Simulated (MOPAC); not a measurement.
## SiF$_{4}$: frequency calculation

System: SiF$_{4}$, SMILES F[Si](F)(F)F.
Method: MNDO, closed shell (MOPAC 23.2.5).

The geometry was optimised with MNDO.

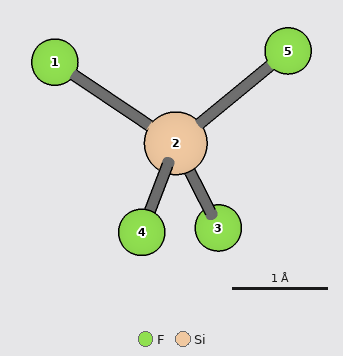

Fig. 1: The structure (ball-and-stick view, seen at a tilt; atoms are numbered from 1 in the order of the input). Bond lengths as drawn: F–Si 1.58 Å.

**The input (job.mop)**
```
force thermo(200,600,200) singlet mndo aux(precision=6) threads=1
frequencies of F4Si
F[Si](F)(F)F
F      0.139257 +1    -0.810987 +1     1.359838 +1
Si    -0.002806 +1    -0.009832 +1     0.000351 +1
F     -1.066492 +1     1.150536 +1     0.180266 +1
F     -0.483235 +1    -0.993443 +1    -1.144968 +1
F      1.398949 +1     0.614747 +1    -0.393668 +1
```

Machine: 1 thread of AMD EPYC (Zen 3), 192 GiB of memory available, shared host.

Launch command:
```bash
mopac job.mop
```

**The program's output**
```
MOPAC v23.2.5
MNDO CALCULATION RESULTS

 *  MNDO       - The MNDO Hamiltonian to be used
 *  SINGLET    - SPIN STATE DEFINED AS A SINGLET
 *  FORCE      - FORCE CALCULATION SPECIFIED
 *  THREADS=1  - MULTI-THREADING NOT USED
 *  AUX        - OUTPUT AUXILIARY INFORMATION
 *  THERMO     - THERMODYNAMIC QUANTITIES TO BE CALCULATED
force thermo(200,600,200) singlet mndo aux(precision=6) threads=1
 frequencies of F4Si
 F[Si](F)(F)F
   ATOM   CHEMICAL          X               Y               Z
  NUMBER   SYMBOL      (ANGSTROMS)     (ANGSTROMS)     (ANGSTROMS)

     1       F          0.13925700  *  -0.81098700  *   1.35983800  *
     2      Si         -0.00280600  *  -0.00983200  *   0.00035100  *
     3       F         -1.06649200  *   1.15053600  *   0.18026600  *
     4       F         -0.48323500  *  -0.99344300  *  -1.14496800  *
     5       F          1.39894900  *   0.61474700  *  -0.39366800  *

          CARTESIAN COORDINATES

    NO.       ATOM           X           Y           Z

     1         F          0.1393     -0.8110      1.3598
     2        Si         -0.0028     -0.0098      0.0004
     3         F         -1.0665      1.1505      0.1803
     4         F         -0.4832     -0.9934     -1.1450
     5         F          1.3989      0.6147     -0.3937

           Empirical Formula: F4 Si  =     5 atoms

      MOLECULAR POINT GROUP   :   Td

 SINGLET STATE CALCULATION

      RHF CALCULATION, NO. OF DOUBLY OCCUPIED LEVELS = 16

          HEAT OF FORMATION =    -370.447407 KCALS/MOLE

          CARTESIAN COORDINATE DERIVATIVES

   NUMBER  ATOM         X            Y            Z

     1       F     -0.003979     0.024163     0.004190
     2      Si      0.007341    -0.049794    -0.040967
     3       F     -0.012160     0.006100    -0.016758
     4       F     -0.000551     0.034891     0.045842
     5       F      0.009349    -0.015360     0.007693

 DIPOLE           X         Y         Z       TOTAL
 POINT-CHG.    -0.000    -0.001     0.000     0.001
 HYBRID        -0.000    -0.000     0.000     0.000
 SUM           -0.000    -0.001     0.000     0.001

          GRADIENT NORM =   0.09485

          MOLECULAR WEIGHT =  104.08

          ROTATIONAL CONSTANTS IN CM(-1)

          A =    0.13257380   B =    0.13256044   C =    0.13253603

           PRINCIPAL MOMENTS OF INERTIA IN UNITS OF 10**(-40)*GRAM-CM**2

          A =      211.1484   B =      211.1697   C =      211.2086

          ORIENTATION OF MOLECULE IN FORCE CALCULATION

    NO.       ATOM         X         Y         Z

     1          F      -1.5844   -0.0001    0.0000
     2         Si      -0.0000   -0.0001    0.0000
     3          F       0.5277    1.4938    0.0000
     4          F       0.5284   -0.7466   -1.2936
     5          F       0.5282   -0.7471    1.2935

    FIRST DERIVATIVES WILL BE USED IN THE CALCULATION OF SECOND DERIVATIVES

          ESTIMATED TIME TO COMPLETE CALCULATION =        0.12 SECONDS

    FOR POINT-GROUP Td   THERE ARE  24 UNIQUE SYMMETRY FUNCTIONS.

 STEP:   1 TIME =     0.00 SECS, INTEGRAL =      0.00 TIME LEFT: 172799.99
 STEP:   2 TIME =     0.00 SECS, INTEGRAL =      0.00 TIME LEFT: 172799.99
 STEP:   3 TIME =     0.00 SECS, INTEGRAL =      0.00 TIME LEFT: 172799.99
 STEP:   4 TIME =     0.00 SECS, INTEGRAL =      0.01 TIME LEFT: 172799.99
 STEP:   5 TIME =     0.00 SECS, INTEGRAL =      0.01 TIME LEFT: 172799.98
 STEP:   6 TIME =     0.00 SECS, INTEGRAL =      0.01 TIME LEFT: 172799.98
 STEP:   7                       INTEGRAL =      0.01 TIME LEFT: 172799.98
 STEP:   8                       INTEGRAL =      0.01 TIME LEFT: 172799.98
 STEP:   9                       INTEGRAL =      0.01 TIME LEFT: 172799.98
 STEP:  10                       INTEGRAL =      0.01 TIME LEFT: 172799.98
 STEP:  11                       INTEGRAL =      0.01 TIME LEFT: 172799.98
 STEP:  12                       INTEGRAL =      0.01 TIME LEFT: 172799.98
 STEP:  13                       INTEGRAL =      0.01 TIME LEFT: 172799.98
 STEP:  14                       INTEGRAL =      0.01 TIME LEFT: 172799.98
 STEP:  15                       INTEGRAL =      0.01 TIME LEFT: 172799.98

(To convert to Hartree/Bohr^2, multiply by (10^(-21) x N x a0^2)/(4.184 x 627.51) =  0.0642)

           FORCE MATRIX IN MILLIDYNES/ANGSTROM

                  F  1      Si  2       F  3       F  4       F  5
 ------------------------------------------------------------------
     F    1   7.339926
    Si    2   6.739235  17.978289
     F    3   0.430608   6.738682   7.339926
     F    4   0.430248   6.740071   0.430248   7.339926
     F    5   0.430272   6.738529   0.430272   0.430272   7.339926

          HEAT OF FORMATION =    -370.447407 KCALS/MOLE

          ZERO POINT ENERGY       8.103 KCAL/MOL

           NORMAL COORDINATE ANALYSIS (Total motion = 1 Angstrom)

   Root No.       1         2         3         4         5         6         7         8

                 1 E       1 E       1 T2      1 T2      1 T2      1 A1      2 T2      2 T2

                 241.7     241.7     349.4     349.4     349.4     854.9    1093.8    1093.8

           1   -0.0000    0.0000   -0.1436   -0.0695   -0.1284    0.2500   -0.3271    0.1059
           2    0.2500   -0.0015    0.0955   -0.1800   -0.0094    0.0000   -0.0040   -0.0079
           3   -0.0016   -0.2500   -0.1096   -0.0664    0.1586    0.0000    0.0010   -0.0041
           4    0.0000    0.0000   -0.1285   -0.0622   -0.1148    0.0000    0.3115   -0.1009
           5   -0.0000    0.0000   -0.0858    0.1616    0.0084    0.0000    0.1347    0.2707
           6   -0.0000    0.0000    0.0984    0.0597   -0.1425   -0.0000   -0.0358    0.1403
           7   -0.2357    0.0015    0.0511    0.1671    0.1053   -0.0833   -0.0876   -0.0724
           8    0.0833   -0.0006   -0.1647    0.0971   -0.0732   -0.2357   -0.2261   -0.2213
           9    0.0016    0.2500   -0.1096   -0.0664    0.1586   -0.0000    0.0010   -0.0041
          10    0.1166   -0.2048    0.0814   -0.0391    0.1829   -0.0834   -0.0328    0.0968
          11   -0.1676   -0.1433    0.1826   -0.0268   -0.0873    0.1178    0.0296   -0.1406
          12    0.1443   -0.0010    0.0412    0.1989    0.0236    0.2041    0.0591   -0.2340
          13    0.1192    0.2034    0.2010    0.0334    0.0099   -0.0833   -0.0129    0.0189
          14   -0.1657    0.1454    0.0134   -0.1292    0.1574    0.1179    0.0014   -0.0304
          15   -0.1444    0.0009    0.0325   -0.1543   -0.1302   -0.2041   -0.0082    0.0349

   Root No.       9

                 2 T2

                1093.8

           1   -0.0889
           2    0.0035
           3   -0.0085
           4    0.0847
           5   -0.1187
           6    0.2900
           7    0.0260
           8    0.0840
           9   -0.0085
          10    0.0495
          11   -0.0700
          12   -0.1357
          13   -0.1117
          14    0.1580
          15   -0.2760

           MASS-WEIGHTED COORDINATE ANALYSIS (NORMAL COORDINATES)

   Root No.       1         2         3         4         5         6         7         8

                 1 E       1 E       1 T2      1 T2      1 T2      1 A1      2 T2      2 T2

                 241.7     241.7     349.4     349.4     349.4     854.9    1093.8    1093.8

           1   -0.0001    0.0000   -0.3053   -0.1682   -0.2688    0.5000   -0.5579    0.1925
           2    0.4998   -0.0122    0.2090   -0.3854    0.0039    0.0001   -0.0068   -0.0143
           3   -0.0123   -0.4999   -0.2368   -0.1248    0.3471    0.0000    0.0018   -0.0075
           4    0.0000    0.0000   -0.3320   -0.1831   -0.2923    0.0000    0.6459   -0.2229
           5   -0.0000    0.0000   -0.2283    0.4208   -0.0043    0.0000    0.2797    0.5967
           6   -0.0000    0.0000    0.2586    0.1364   -0.3791   -0.0000   -0.0741    0.3086
           7   -0.4713    0.0116    0.1048    0.3730    0.2056   -0.1666   -0.1495   -0.1313
           8    0.1665   -0.0042   -0.3547    0.1956   -0.1717   -0.4714   -0.3859   -0.4010
           9    0.0123    0.4999   -0.2368   -0.1248    0.3471   -0.0001    0.0017   -0.0075
          10    0.2257   -0.4139    0.1729   -0.0592    0.3987   -0.1667   -0.0559    0.1755
          11   -0.3404   -0.2804    0.3944   -0.0648   -0.1812    0.2356    0.0503   -0.2547
          12    0.2885   -0.0072    0.0843    0.4306    0.0262    0.4083    0.1006   -0.4239
          13    0.2457    0.4023    0.4313    0.0771    0.0199   -0.1667   -0.0220    0.0344
          14   -0.3260    0.2969    0.0290   -0.2571    0.3543    0.2357    0.0023   -0.0554
          15   -0.2886    0.0072    0.0749   -0.3468   -0.2595   -0.4082   -0.0140    0.0637

   Root No.       9

                 2 T2

                1093.8

           1   -0.1593
           2    0.0062
           3   -0.0152
           4    0.1844
           5   -0.2583
           6    0.6326
           7    0.0465
           8    0.1503
           9   -0.0152
          10    0.0889
          11   -0.1257
          12   -0.2438
          13   -0.2003
          14    0.2833
          15   -0.4949

          DESCRIPTION OF VIBRATIONS

 VIBRATION          2    1E          ATOM PAIR     ENERGY CONTRIBUTION    RADIAL
 FREQUENCY           241.66         Si2 -- F 3         +25.0% ( 40.5%)      0.0%
 TRANSITION DIPOLE   0.0000         F 1 -- Si2         +25.0% ( 40.5%)      0.0%
 TRAVEL (Ang.)       0.2424         Si2 -- F 5         +25.0% ( 40.5%)      0.0%
 REDUCED MASS        4.7496         Si2 -- F 4         +25.0% ( 40.5%)      0.0%
 EFFECTIVE MASS     18.9984
 FORCE CONSTANT      0.1634

 VIBRATION          5    1T2         ATOM PAIR     ENERGY CONTRIBUTION    RADIAL
 FREQUENCY           349.42         Si2 -- F 3         +30.7% (115.6%)      0.0%
 TRANSITION DIPOLE   3.5632         Si2 -- F 4         +27.6% (109.7%)      0.0%
 TRAVEL (Ang.)       0.2119         F 1 -- Si2         +24.2% (102.7%)      0.1%
 REDUCED MASS        4.2974         Si2 -- F 5         +17.5% ( 87.2%)      0.4%
 EFFECTIVE MASS     21.9209
 FORCE CONSTANT      0.3091

 VIBRATION          6    1A1         ATOM PAIR     ENERGY CONTRIBUTION    RADIAL
 FREQUENCY           854.88         Si2 -- F 3         +25.0% ( 47.3%)    100.0%
 TRANSITION DIPOLE   0.0000         F 1 -- Si2         +25.0% ( 47.3%)    100.0%
 TRAVEL (Ang.)       0.1289         Si2 -- F 4         +25.0% ( 47.3%)    100.0%
 REDUCED MASS        4.7496         Si2 -- F 5         +25.0% ( 47.3%)    100.0%
 EFFECTIVE MASS     18.9984
 FORCE CONSTANT      2.0451

 VIBRATION          9    2T2         ATOM PAIR     ENERGY CONTRIBUTION    RADIAL
 FREQUENCY          1093.80         Si2 -- F 5         +45.0% ( 90.0%)     99.3%
 TRANSITION DIPOLE   6.0708         Si2 -- F 4         +21.5% ( 62.3%)     48.6%
 TRAVEL (Ang.)       0.0796         F 1 -- Si2         +16.8% ( 54.9%)     19.4%
 REDUCED MASS        9.7387         Si2 -- F 3         +16.7% ( 54.8%)     19.0%
 EFFECTIVE MASS     23.3395
 FORCE CONSTANT      6.8647

      SYMMETRY NUMBER FOR POINT-GROUP Td  = 12

          SYSTEM IS A GROUND STATE

 F[Si](F)(F)F
 frequencies of F4Si

          MOLECULE IS NOT LINEAR

          THERE ARE  9 GENUINE VIBRATIONS IN THIS SYSTEM
          THIS THERMODYNAMICS CALCULATION IS LIMITED TO
          MOLECULES WHICH HAVE NO INTERNAL ROTATIONS

                    CALCULATED THERMODYNAMIC PROPERTIES
                                          *
   TEMP. (K)   PARTITION FUNCTION   H.O.F.    ENTHALPY  HEAT CAPACITY ENTROPY
                                   KCAL/MOL   CAL/MOLE    CAL/K/MOL  CAL/K/MOL

 298.00  VIB.     0.4021D+01                  1393.4970     9.6993     7.4416
         ROT.     0.9123D+04                   888.2803     2.9808    21.1012
         INT.     0.3669D+05                  2281.7773    12.6801    28.5427
         TRA.     0.1027D+28                  1480.4672     4.9680    39.8349
         TOT.                     -370.447    3762.2444    17.6481    68.3777

 200.00  VIB.     0.1903D+01                   567.5962     7.0218     4.1162
         ROT.     0.5016D+04                   596.1613     2.9808    19.9125
         INT.     0.9543D+04                  1163.7575    10.0026    24.0287
         TRA.     0.5644D+27                   993.6021     4.9680    37.8538
         TOT.                     -372.052    2157.3596    14.9706    61.8825

 400.00  VIB.     0.9007D+01                  2495.2368    11.8001    10.6060
         ROT.     0.1419D+05                  1192.3226     2.9808    21.9786
         INT.     0.1278D+06                  3687.5593    14.7809    32.5846
         TRA.     0.1596D+28                  1987.2043     4.9680    41.2974
         TOT.                     -368.535    5674.7636    19.7489    73.8820

 600.00  VIB.     0.4073D+02                  5140.8721    14.3677    15.9344
         ROT.     0.2606D+05                  1788.4838     2.9808    23.1873
         INT.     0.1061D+07                  6929.3559    17.3485    39.1217
         TRA.     0.2933D+28                  2980.8064     4.9680    43.3118
         TOT.                     -364.299    9910.1623    22.3165    82.4334

   *: NOTE: HEATS OF FORMATION ARE RELATIVE TO THE
            ELEMENTS IN THEIR STANDARD STATE AT 298K
              (=  Standard Enthalpy of Formation).

            Hvib:  Zero-point energy is not included.
                   frequencies of less than zero cm-1 are not included.
            Hrot = (3/2)RT
            Htra = (3/2)RT + pV = (5/2)RT

            Heat capacity is Cp, not Cv

           FORCE CONSTANT IN CARTESIAN COORDINATES (Millidynes/A)

    ATOM   CHEMICAL       X               Y               Z
   NUMBER   SYMBOL  FORCE CONSTANT  FORCE CONSTANT  FORCE CONSTANT

      1       F        7.314618        0.429605        0.429605
      2      Si       10.380291       10.380291       10.380291
      3       F        1.193860        6.550363        0.429605
      4       F        1.195129        1.958193        5.020505
      5       F        1.194830        1.960276        5.018722

 *                    *
 * JOB ENDED NORMALLY *
 *                    *

 TOTAL JOB TIME:             0.04 SECONDS

 == MOPAC DONE ==
```

**Results in brief**

| quantity | value |
| --- | --- |
| outcome | converged |
| heat of formation | −370.45 kcal/mol |
| basis functions | 20 |
| zero-point energy | 0.012912 hartree |
| wavenumbers, lowest and highest | 242 and 1094 cm⁻¹ |
| peak memory | 0.078 GiB |

MOPAC's energies along a path are heats of formation.
